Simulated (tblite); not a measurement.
# GFN2-xTB run of SiH3BrO (SMILES O[SiH2]Br)

Aim: a geometry optimisation of SiH3BrO. Input form: a Python script.

The calculation is run with tblite 0.8.0.

20 further runs of the same task are left out: 1 that didn't finish, 19 set aside as unsound or not needed.

**1. Starting point**

SiH3BrO: 6 atoms, total charge 0, spin state singlet. SMILES: `O[SiH2]Br`. Geometry: relaxed at GFN2-xTB. This is one conformer, not always the lowest. The run starts from this shape.

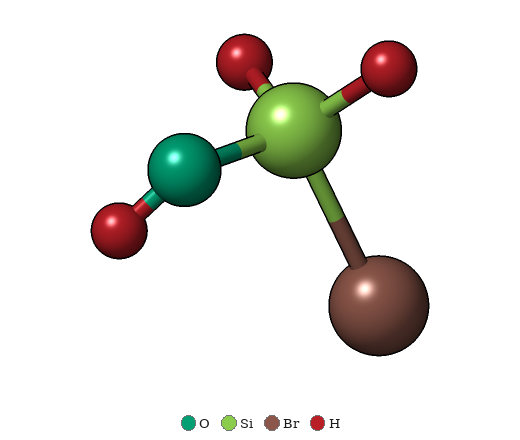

The structure, seen from a chosen angle (oxygen teal, silicon green, bromine brown, hydrogen red).

**2. A geometry optimisation at GFN2-xTB**

input.xyz

```xyz
6
start geometry
O     -1.248990    -0.284940    -0.006580
Si     0.262020     0.185190     0.299860
Br     1.636600    -0.865900    -1.089060
H     -1.645590    -0.330300    -0.872030
H      0.477410     1.596110     0.032120
H      0.518540    -0.300160     1.635690
```

run.py

```python
"""GFN2-xTB geometry optimisation"""
import json
import numpy as np
from tblite.interface import Calculator
from tblite.interface import symbols_to_numbers
from scipy.optimize import minimize

symbols = list(map(str, np.loadtxt("input.xyz", skiprows=2, usecols=0, dtype=str, ndmin=1)))
numbers = np.array(symbols_to_numbers(symbols))
positions = np.loadtxt("input.xyz", skiprows=2, usecols=(1, 2, 3), ndmin=2) / 0.52917721

xtb = Calculator("GFN2-xTB", numbers, positions, charge=0, uhf=0)
xtb.set("verbosity", 0)
xtb.set("accuracy", 0.01)
last, frames, energies, grads = [None], [], [], []

def fun(x):
    xtb.update(x.reshape(-1, 3))
    last[0] = xtb.singlepoint(last[0])
    return float(last[0].get('energy')), last[0].get('gradient').ravel()

def show(x):
    e, g = fun(x)
    frames.append(x.reshape(-1, 3).tolist())
    energies.append(e)
    grads.append(g.reshape(-1, 3).tolist())
    print(f"{len(energies) - 1:4d} {e:16.9f} {np.abs(g).max():12.3e} {np.linalg.norm(g):12.3e}")

print("step      energy/Eh       max grad     grad norm")
show(positions.ravel())
opt = minimize(fun, positions.ravel(), jac=True, method="BFGS", callback=show, options={"gtol": 3e-05, "maxiter": 500})
print("converged:", opt.success, "-", opt.message)
fun(opt.x)
res = last[0]
final = opt.x.reshape(-1, 3)
print("final geometry (angstrom)")
for s, p in zip(symbols, final * 0.529177210903):
    print(f"{s:<2} {p[0]:12.6f} {p[1]:12.6f} {p[2]:12.6f}")
print(f"E(total): {res.get('energy'):.8f} Eh")
eps = np.atleast_2d(res.get("orbital-energies")) * 27.211386
occ = np.atleast_2d(res.get("orbital-occupations"))
filled = occ.sum(axis=0) if eps.shape[0] == 1 else occ[0]
homo = np.nonzero(filled > 0.5)[0].max()
print(f"HOMO {eps[0, homo]:.4f} eV")
if homo + 1 < eps.shape[1]:
    print(f"LUMO {eps[0, homo + 1]:.4f} eV, gap {eps[0, homo + 1] - eps[0, homo]:.4f} eV")
mu = res.get("dipole") * 2.541746
print(f"|mu|: {np.linalg.norm(mu):.4f} D, components " + " ".join(f"{c:.4f}" for c in mu))
q = res.get("charges")
print("Charges:", " ".join(f"{s}{i + 1}={c:+.4f}" for i, (s, c) in enumerate(zip(symbols, q))))
out = {k: np.asarray(res.get(k)).tolist() for k in ("energy", "gradient", "charges", "dipole", "orbital-energies", "orbital-occupations")}
out.update(symbols=symbols, positions=(positions * 0.529177210903).tolist(), final=final.tolist(), frames=frames, step_energies=energies, grads=grads, success=bool(opt.success))
json.dump(out, open("results.json", "w"))
```

The run is started by

```bash
$ python run.py
```

The program printed:

```text
step      energy/Eh       max grad     grad norm
   0    -11.510659296    2.123e-04    4.505e-04
   1    -11.510659432    1.112e-04    2.519e-04
   2    -11.510659529    1.349e-04    2.214e-04
   3    -11.510659617    1.104e-04    2.017e-04
   4    -11.510659668    9.519e-05    1.824e-04
   5    -11.510659732    8.785e-05    1.750e-04
   6    -11.510659783    7.357e-05    1.604e-04
   7    -11.510659818    6.676e-05    1.250e-04
   8    -11.510659839    5.991e-05    1.007e-04
   9    -11.510659856    3.518e-05    9.263e-05
  10    -11.510659870    3.690e-05    8.585e-05
  11    -11.510659881    3.437e-05    7.737e-05
  12    -11.510659891    3.031e-05    7.794e-05
  13    -11.510659903    3.441e-05    8.609e-05
  14    -11.510659916    3.760e-05    8.162e-05
  15    -11.510659924    2.504e-05    5.811e-05
converged: True - Optimization terminated successfully.
final geometry (angstrom)
O     -1.247803    -0.286355    -0.007192
Si     0.262510     0.185191     0.299688
Br     1.637075    -0.866714    -1.089782
H     -1.646964    -0.329455    -0.871801
H      0.477262     1.596414     0.032978
H      0.517910    -0.299080     1.636109
E(total): -11.51065992 Eh
HOMO -11.4152 eV
LUMO -5.3616 eV, gap 6.0536 eV
|mu|: 4.9487 D, components -3.5094 2.7280 2.1752
Charges: O1=-0.4690 Si2=+0.5497 Br3=-0.2375 H4=+0.3128 H5=-0.0843 H6=-0.0717
```

It took 0.88 s on 1 thread of Intel Xeon at 2.70GHz, shared host.

Step by step:

```csv
step,energy from the first frame kept (eV),largest force (eV/Å)
0,0.0000,0.0128
1,0.0000,0.0083
2,0.0000,0.0073
3,0.0000,0.0060
4,0.0000,0.0067
5,0.0000,0.0062
6,0.0000,0.0048
7,0.0000,0.0042
8,0.0000,0.0037
9,0.0000,0.0022
10,0.0000,0.0027
11,0.0000,0.0025
12,0.0000,0.0021
13,0.0000,0.0022
14,0.0000,0.0022
15,0.0000,0.0016
```

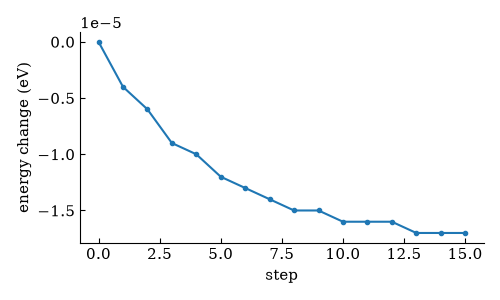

Energy along the run.

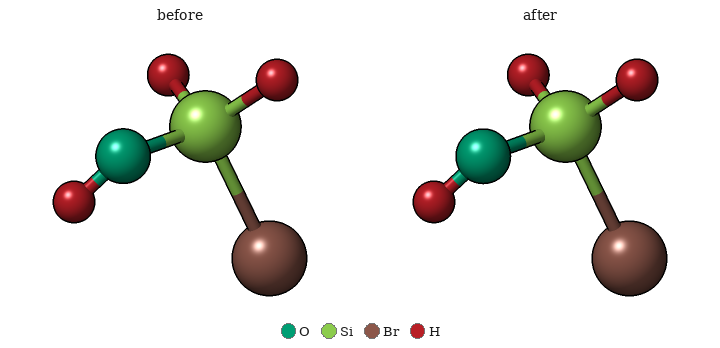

Before and after, at one scale.

After the run. Bond lengths: O1–Si2 1.612 Å, Si2–Br3 2.220 Å, O1–H4 0.953 Å, Si2–H5 1.452 Å, Si2–H6 1.444 Å. Angles: O1–Si2–Br3 108.8°, O1–Si2–H5 112.8°, O1–Si2–H6 104.1°, Br3–Si2–H5 104.7°, Br3–Si2–H6 108.1°, Si2–O1–H4 125.3°, H5–Si2–H6 118.0°.

**3. Summary of results**

At GFN2-xTB:

| quantity | value |
| --- | --- |
| total energy at the end | -11.51066 Eh |
| dipole moment | 4.95 D |
| HOMO energy | -11.42 eV |
| LUMO energy | -5.36 eV |
| HOMO–LUMO gap | 6.05 eV |

**Reading.** At the final geometry: Bond lengths: O1–Si2 1.612 Å, Si2–Br3 2.220 Å, O1–H4 0.953 Å, Si2–H5 1.452 Å, Si2–H6 1.444 Å. Angles: O1–Si2–Br3 108.8°, O1–Si2–H5 112.8°, O1–Si2–H6 104.1°, Br3–Si2–H5 104.7°, Br3–Si2–H6 108.1°, Si2–O1–H4 125.3°, H5–Si2–H6 118.0°. The optimisation took 15 steps and changed the energy by -0.000 eV.
